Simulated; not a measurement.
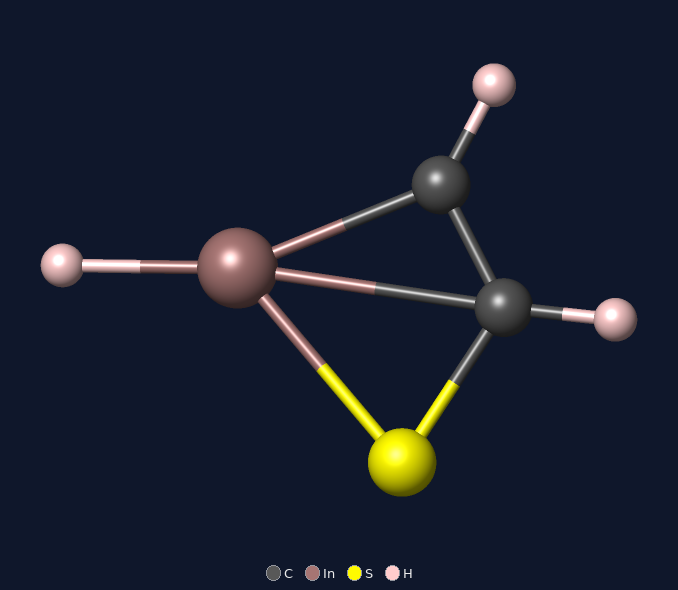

Harmonic vibrations computed with RKS PBE0-D4/def2-TZVP, core potentials on In at a stationary point of the same level.

Q: Is this a minimum or a saddle point?

A: A minimum: no imaginary frequency, and the lowest mode lies at 229 cm⁻¹.

Q: List the wavenumbers.

A: 15 modes: 229, 259, 384, 453, 456, 653, 689, 745, 948, 1048, 1240, 1535, 1870, 3129, 3210 cm⁻¹.

The PBE0-D4/def2-TZVP vibrational analysis behind this (7 atoms in its input) needed 2.5 min on 2 threads of Arm Neoverse V1. The host was shared with other jobs. The program was a development build.
